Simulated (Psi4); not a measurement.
# B3LYP/6-31G(d) (spherical functions) run of C4H10S (1-butanethiol)

Aim: the vertical singlet–triplet gap of C4H10S (1-butanethiol) at B3LYP/6-31G* (spherical functions), from 2 runs. 

The results are computed with Psi4 1.11.

## Step 1: The structure to begin with

The species is C4H10S (15 atoms), meant as a singlet with charge 0. SMILES: `CCCCS`. The coordinates come from a PBE0-D4/def2-TZVP relaxation. This is one conformer, not always the lowest.

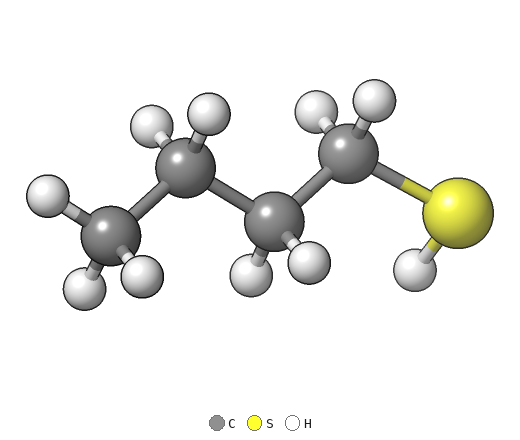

The structure, seen from a chosen angle (carbon grey, sulfur yellow, hydrogen white).

## Step 2: The energy at B3LYP/6-31G(d) (spherical functions)

The input, c4h10s.json:

```json
{
  "schema_name": "qcschema_input",
  "schema_version": 1,
  "molecule": {
    "schema_name": "qcschema_molecule",
    "schema_version": 2,
    "symbols": ["C", "C", "C", "C", "S", "H", "H", "H", "H", "H", "H", "H", "H", "H", "H"],
    "geometry": [-4.11487864, 0.06519555, 0.27590001, -1.60645618, 0.02929075, -1.11871787, 0.65044373, 0.17517761, 0.65592394, 3.15130729, 0.12226528, -0.74020572, 5.90199263, 0.42877886, 1.27329746, -4.26548981, -1.53237891, 1.57754337, -5.70942954, -0.03647171, -1.03046766, -4.32218159, 1.79429496, 1.38800384, -1.46982898, -1.69206077, -2.26294703, -1.52859946, 1.61174741, -2.45305348, 0.58109078, -1.4069011, 1.99177134, 0.54707571, 1.897474, 1.79750749, 3.28906832, 1.72437509, -2.03882552, 3.3319651, -1.58869275, -1.88141133, 5.52215768, -1.68752543, 2.62105013],
    "molecular_charge": 0,
    "molecular_multiplicity": 1,
    "fix_symmetry": "c1"
  },
  "driver": "energy",
  "model": {
    "method": "b3lyp",
    "basis": "6-31G*"
  },
  "keywords": {
    "puream": true,
    "e_convergence": 1e-09,
    "d_convergence": 1e-08,
    "scf_type": "pk",
    "dft_radial_points": 99,
    "dft_spherical_points": 590,
    "scf_properties": ["QUADRUPOLE", "LOWDIN_CHARGES", "DIPOLE"]
  }
}
```

Started as:

```console
$ psi4 --qcschema c4h10s.json -n 1 --memory 1600MB
```

stdout:

```text
[...]
  Running in c1 symmetry.
[...]
  Nuclear repulsion =  223.871496178927600
[...]
  Multiplicity = 1
[...]
  Nalpha       = 25
  Nbeta        = 25
[...]
    Number of basis functions: 94
[...]
   @RKS iter   1:  -556.23779525840951   -2.00494e-01   8.93313e-03 ADIIS/DIIS
[...]
   @RKS iter  12:  -556.63494830030186   -9.09495e-13   3.03143e-09 DIIS
[...]
    Orbital Energies [Eh]
    ---------------------
    Doubly Occupied:
       1A    -88.848035     2A    -10.207142     3A    -10.179237
       4A    -10.177965     5A    -10.168121     6A     -7.927137
       7A     -5.891385     8A     -5.887610     9A     -5.880615
      10A     -0.818765    11A     -0.767229    12A     -0.692860
      13A     -0.615729    14A     -0.586894    15A     -0.486719
      16A     -0.442612    17A     -0.436677    18A     -0.417450
      19A     -0.381452    20A     -0.371055    21A     -0.357608
      22A     -0.342219    23A     -0.331756    24A     -0.313347
      25A     -0.232553
[...]
  @RKS Final Energy:  -556.63494830030186
   => Energetics <=
    Nuclear Repulsion Energy =            223.8714961789276003
    One-Electron Energy =               -1205.9214561683070315
    Two-Electron Energy =                 466.7702573584691095
    DFT Exchange-Correlation Energy =     -41.3552456693916355
    Empirical Dispersion Energy =           0.0000000000000000
    VV10 Nonlocal Energy =                  0.0000000000000000
    Total Energy =                       -556.6349483003019714
[...]
 Multipole Moments:
 ------------------------------------------------------------------------------------
     Multipole            Electronic (a.u.)      Nuclear  (a.u.)        Total (a.u.)
 ------------------------------------------------------------------------------------
 L = 1.  Multiply by 2.5417464519 to convert [e a0] to [Debye]
 Dipole X            :         10.1912076          -10.8419884           -0.6507808
 Dipole Y            :          1.0867867           -1.4146676           -0.3278808
 Dipole Z            :          1.5596074           -1.7447163           -0.1851089
 Magnitude           :                                                    0.7518556
 L = 2.  Multiply by 1.3450342976 to convert [e a0^2] to [Debye ang]
 Quadrupole XX       :       -775.5320289          741.4358056          -34.0962233
 Quadrupole XY       :        -20.3320529           19.1038207           -1.2282322
[...]
```

The result, in JSON:

```text
{
 "driver": "energy",
 "model": {
  "method": "b3lyp",
  "basis": "6-31G*"
 },
 "success": true,
 "return_result": -556.6349483003019,
 "properties": {
  "calcinfo_nbasis": 94,
  "calcinfo_nmo": 94,
  "calcinfo_nalpha": 25,
  "calcinfo_nbeta": 25,
  "calcinfo_natom": 15,
  "nuclear_repulsion_energy": 223.8714961789276,
  "return_energy": -556.6349483003019,
  "scf_one_electron_energy": -1205.921456168307,
  "scf_two_electron_energy": 466.7702573584691,
  "scf_xc_energy": -41.355245669391635,
  "scf_dipole_moment": [-0.6507808202434493, -0.32788084987767885, -0.1851088706666162],
  "scf_total_energy": -556.6349483003019,
  "scf_iterations": 12
 }
}
```

It took 35 s on 1 thread of Intel Xeon Platinum 8488C (Sapphire Rapids), shared host; peak memory 0.88 GiB.

## Step 3: The triplet: energy and gradient at UB3LYP/6-31G(d) (spherical functions)

The input, calc.inp:

```
memory 1600 MB

molecule {
  0 3
  C     -2.177500     0.034500     0.146000
  C     -0.850100     0.015500    -0.592000
  C      0.344200     0.092700     0.347100
  C      1.667600     0.064700    -0.391700
  S      3.123200     0.226900     0.673800
  H     -2.257200    -0.810900     0.834800
  H     -3.021300    -0.019300    -0.545300
  H     -2.287200     0.949500     0.734500
  H     -0.777800    -0.895400    -1.197500
  H     -0.808900     0.852900    -1.298100
  H      0.307500    -0.744500     1.054000
  H      0.289500     1.004100     0.951200
  H      1.740500     0.912500    -1.078900
  H      1.763200    -0.840700    -0.995600
  H      2.922200    -0.893000     1.387000
  symmetry c1
  no_reorient
  no_com
}

set globals {
  basis                6-31G*
  reference            uks
  puream               true
  e_convergence        1e-09
  d_convergence        1e-08
  scf_type             pk
  dft_radial_points    99
  dft_spherical_points 590
  maxiter              200
}

result, w = gradient("b3lyp", return_wfn=True)
oeprop(w, "WIBERG_LOWDIN_INDICES", "MAYER_INDICES", "DIPOLE")
```

Started as:

```console
$ psi4 -i calc.inp -o calc.out -n 1
```

calc.out:

```text
[...]
  Running in c1 symmetry.
[...]
  Nuclear repulsion =  223.871496066331815
[...]
  Multiplicity = 3
[...]
  Nalpha       = 26
  Nbeta        = 24
[...]
    Number of basis functions: 94
[...]
   @UKS iter   1:  -555.95618107847054    8.11205e-02   9.72154e-03 DIIS/ADIIS
[...]
   @UKS iter  17:  -556.43673475894434   -1.36424e-12   3.26152e-09 DIIS
[...]
   @S^2 Observed:                2.003352081E+00
[...]
  @UKS Final Energy:  -556.43673475894434
   => Energetics <=
    Nuclear Repulsion Energy =            223.8714960663318152
    One-Electron Energy =               -1204.9509882856536933
    Two-Electron Energy =                 465.9929968061229033
    DFT Exchange-Correlation Energy =     -41.3502393457453650
    Empirical Dispersion Energy =           0.0000000000000000
    VV10 Nonlocal Energy =                  0.0000000000000000
    Total Energy =                       -556.4367347589443398
[...]
  -Total Gradient:
     Atom            X                  Y                   Z
    ------   -----------------  -----------------  -----------------
       1        0.004358331318    -0.000404304144    -0.002907285596
       2        0.001644167502    -0.000540179653     0.005469038179
       3        0.003046202033     0.004994716618    -0.007224457824
       4        0.028994333103     0.011880328268     0.018843360998
       5       -0.075740433993    -0.087530995405     0.004554831529
       6        0.000512500239     0.001869451993    -0.001542042463
       7        0.002074500455     0.000081188281     0.001636709251
       8        0.000745450244    -0.001986384272    -0.001342025003
       9       -0.000662966649     0.001411950825     0.000821573562
      10        0.000088202369    -0.001250497716     0.001464169819
      11       -0.000858167321     0.002850636182    -0.002114097722
      12        0.001071683011    -0.003933022378    -0.001077571565
[...]
 Multipole Moments:
 ------------------------------------------------------------------------------------
     Multipole            Electronic (a.u.)      Nuclear  (a.u.)        Total (a.u.)
 ------------------------------------------------------------------------------------
 L = 1.  Multiply by 2.5417464519 to convert [e a0] to [Debye]
 Dipole X            :        -79.5148663           78.8902076           -0.6246588
 Dipole Y            :         -8.5095604            8.2958977           -0.2136627
 Dipole Z            :        -14.7807544           14.5193327           -0.2614217
 Magnitude           :                                                    0.7100645
[...]
```

Run time: 77 s. Hardware: 1 thread of Intel Xeon Platinum 8488C (Sapphire Rapids), shared host; peak memory 0.87 GiB.

## Step 4: Summary of results

At B3LYP/6-31G* (spherical functions):

| quantity | value |
| --- | --- |
| singlet: total energy | -556.63495 Eh |
| singlet: dipole moment | 1.91 D |
| singlet: HOMO energy | -6.33 eV |
| singlet: LUMO energy | 0.89 eV |
| singlet: HOMO–LUMO gap | 7.22 eV |
| triplet: total energy | -556.43673 Eh |
| triplet: dipole moment | 1.80 D |
| triplet: HOMO energy (highest over α and β) | -1.24 eV |
| triplet: ⟨S²⟩ | 2.003 |
| triplet: largest force on an atom | 5.957 eV/Å |
| vertical energy of the triplet above the singlet | 5.394 eV |

**Reading.** At this shape the triplet lies 5.39 eV (520 kJ/mol) above the singlet.
